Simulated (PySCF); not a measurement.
# One shape, several levels: CH2O (SMILES [CH2][O])

Aim: a comparison of 4 runs (UB3LYP/STO-3G, UPBE0/STO-3G, USVWN5/STO-3G, FCI/STO-3G) of CH2O. 

The calculation is run with PySCF 2.14.0.

9 further runs of the same task are left out: 9 set aside as unsound or not needed.

### 1 The molecule

CH2O has 4 atoms, charge 0, and is taken as a triplet. SMILES: `[CH2][O]`. The C1–H3 distance was set to 1.654 Å, away from the relaxed value. At this shape a bond of the SMILES string is far longer than usual.

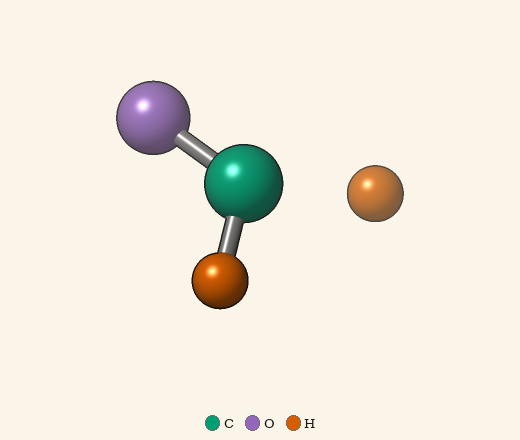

The structure, seen from a chosen angle (carbon teal, oxygen purple, hydrogen orange).

### 2 A single-point energy at UB3LYP/STO-3G (run 1)

The input, job.py:

```python
from pyscf import gto, dft

mol = gto.Mole()
mol.atom = '''
C      0.556306    -0.258049    -0.189601
O      1.473886     0.448431     0.342089
H     -0.951980     0.417180    -0.270270
H      0.430026    -1.282769     0.198449
'''
mol.spin = 2
mol.max_memory = 1860
mol.verbose = 4
mol.basis = 'sto-3g'
mol.build()

ks = dft.UKS(mol)
ks.xc = 'b3lyp'
ks.conv_tol = 1e-10
ks.grids.level = 5
ks.kernel()
if not ks.converged:
    ks = ks.newton().run(ks.mo_coeff, ks.mo_occ)

e_tot = ks.e_tot
print(f'total energy: {e_tot:.8f} hartree')
```

On the command line:

```bash
$ OMP_NUM_THREADS=1 python job.py
```

Output:

```text
PySCF version 2.14.0

[INPUT] num. atoms = 4
[INPUT] num. electrons = 16
[INPUT] charge = 0
[INPUT] spin (= nelec alpha-beta = 2S) = 2
[INPUT] symmetry False subgroup None
[INPUT] Mole.unit = angstrom
[INPUT] Symbol           X                Y                Z      unit          X                Y                Z       unit  Magmom
[INPUT]  1 C      0.556306000000  -0.258049000000  -0.189601000000 AA    1.051265981452  -0.487641936718  -0.358293962944 Bohr   0.0
[INPUT]  2 O      1.473886000000   0.448431000000   0.342089000000 AA    2.785240878831   0.847411775765   0.646454520226 Bohr   0.0
[INPUT]  3 H     -0.951980000000   0.417180000000  -0.270270000000 AA   -1.798981476063   0.788355944646  -0.510736279686 Bohr   0.0
[INPUT]  4 H      0.430026000000  -1.282769000000   0.198449000000 AA    0.812631366442  -2.424082091082   0.375014259694 Bohr   0.0

nuclear repulsion = 28.7480204426006
number of shells = 8
number of NR pGTOs = 36
number of NR cGTOs = 12
basis = sto-3g
ecp = {}

[... 34 lines left out ...]
WARN: HOMO -0.0647818413144959 >= LUMO -0.219641568531149
[... 5 lines left out ...]
WARN: HOMO 0.0208191186341168 >= LUMO -0.00263722185376347
[... 46 lines left out ...]
converged SCF energy = -112.789825965468  <S^2> = 2.0281677  2S+1 = 3.0187201
total energy: -112.78982597 hartree
```

Wall time 3.3 s (1 thread of Arm Neoverse V1, shared host); peak memory 0.18 GiB.

### 3 The energy at UPBE0/STO-3G (run 2)

The input, run.py:

```python
from pyscf import gto, dft

system = gto.M(
    atom='''
C      1.051266    -0.487642    -0.358294
O      2.785241     0.847412     0.646455
H     -1.798981     0.788356    -0.510736
H      0.812631    -2.424082     0.375014
''',
    unit='bohr',
    max_memory=1860,
    spin=2,
    charge=0,
    basis='sto-3g',
    verbose=3,
)

mf = dft.UKS(system, xc='pbe0')
mf.grids.level = 5
mf.conv_tol = 1e-10
mf.kernel()
if not mf.converged:
    mf = mf.newton().run(mf.mo_coeff, mf.mo_occ)

etot = mf.e_tot
print('Final energy', etot)
```

On the command line:

```bash
$ OMP_NUM_THREADS=1 python run.py
```

Output:

```text
WARN: HOMO -0.0589696330611728 >= LUMO -0.217722619389218

WARN: HOMO 0.012427470654584 >= LUMO 0.00999870565971994

converged SCF energy = -112.676003728522  <S^2> = 2.0355559  2S+1 = 3.023611
Final energy -112.67600372852175
```

Run time: 3 s. Hardware: 1 thread of Arm Neoverse V1, shared host; peak memory 0.18 GiB.

Run 3 isn't shown in full; the table further down has it.

### 4 The energy at FCI/STO-3G (run 4)

The input, input.xyz:

```xyz
4

C      0.556306    -0.258049    -0.189601
O      1.473886     0.448431     0.342089
H     -0.951980     0.417180    -0.270270
H      0.430026    -1.282769     0.198449
```

The input, job.py:

```python
from pyscf import gto, mcscf

system = gto.Mole()
system.atom = 'input.xyz'
system.spin = 2
system.verbose = 4
system.basis = 'sto-3g'
system.max_memory = 1860
system.build()

calc0 = system.ROHF()
calc0.conv_tol = 1e-10
calc0.kernel()
if not calc0.converged:
    calc0 = calc0.newton().run(calc0.mo_coeff, calc0.mo_occ)

cas = mcscf.CASCI(calc0, calc0.mo_coeff.shape[-1] - 2, (system.nelec[0] - 2, system.nelec[1] - 2))  # full CI above the frozen core
cas.fix_spin_(ss=2.0)
cas.kernel()
etot = cas.e_tot
print(f'total energy: {etot:.8f} hartree')
```

On the command line:

```bash
$ OMP_NUM_THREADS=1 python job.py
```

Output:

```text
PySCF version 2.14.0

[INPUT] num. atoms = 4
[INPUT] num. electrons = 16
[INPUT] charge = 0
[INPUT] spin (= nelec alpha-beta = 2S) = 2
[INPUT] symmetry False subgroup None
[INPUT] Mole.unit = angstrom
[INPUT] Symbol           X                Y                Z      unit          X                Y                Z       unit  Magmom
[INPUT]  1 C      0.556306000000  -0.258049000000  -0.189601000000 AA    1.051265981452  -0.487641936718  -0.358293962944 Bohr   0.0
[INPUT]  2 O      1.473886000000   0.448431000000   0.342089000000 AA    2.785240878831   0.847411775765   0.646454520226 Bohr   0.0
[INPUT]  3 H     -0.951980000000   0.417180000000  -0.270270000000 AA   -1.798981476063   0.788355944646  -0.510736279686 Bohr   0.0
[INPUT]  4 H      0.430026000000  -1.282769000000   0.198449000000 AA    0.812631366442  -2.424082091082   0.375014259694 Bohr   0.0

nuclear repulsion = 28.7480204426006
number of shells = 8
number of NR pGTOs = 36
number of NR cGTOs = 12
basis = sto-3g
ecp = {}

[... 57 lines left out ...]
converged SCF energy = -112.18964211255
[... 1 line left out ...]
******** <class 'pyscf.mcscf.casci.CASCI'> ********
CAS (7e+5e, 10o), ncore = 2, nvir = 0
natorb = False
canonicalization = True
sorting_mo_energy = False
******** <class 'pyscf.fci.addons.SpinPenaltyFCISolver'> ********
max. cycles = 200
conv_tol = 1e-08
davidson only = True
linear dependence = 1e-12
level shift = 0.001
max iter space = 12
nroots = 1
pspace_size = 400
spin = None
Density matrix diagonal elements [1.99238639 1.97899393 1.97031538 1.93596281 1.7848702  1.10151738
 0.99256459 0.18847211 0.026587   0.02833022]
CASCI converged
CASCI E = -112.328241687161  E(CI) = -38.1271077313101  S^2 = 2.0000000
total energy: -112.32824169 hartree
```

Run time: 1.4 s. Hardware: 1 thread of Arm Neoverse V1, shared host; peak memory 0.12 GiB.

### 5 The series

| run | level | integration grid | frozen core orbitals | energy (Eh) | dipole moment (D) of the reference | HOMO energy (eV) | ⟨S²⟩ | wall time |
| --- | --- | --- | --- | --- | --- | --- | --- | --- |
| 1 | UB3LYP/STO-3G | 5 | – | -112.789826 | 0.98 | -2.34 | 2.028 | 3.3 s |
| 2 | UPBE0/STO-3G | 5 | – | -112.676004 | 1.01 | -2.59 | 2.036 | 3 s |
| 3 | USVWN5/STO-3G | 5 | – | -111.861623 | 1.12 | -0.40 | 2.006 | 1.9 s |
| 4 | FCI/STO-3G | – | 2 | -112.328242 | 0.83 | – | – | 1.4 s |

### 6 What came out

| quantity | value |
| --- | --- |
| run 4: total energy | -112.32824 Eh |
| run 4: dipole moment (Hartree–Fock density) | 0.83 D |
| run 4: correlation energy (2 core orbitals frozen) | -138.6 mEh |

Over runs 1, 2, 3 the dipole moment (its size) runs from 0.98 D (UB3LYP/STO-3G) to 1.12 D (USVWN5/STO-3G). Totals of different functionals can't be ranked against each other. In runs 1, 2, 3, 4 the basis is minimal, so the values are rough. All runs together took 9.6 s, the longest 3.3 s.
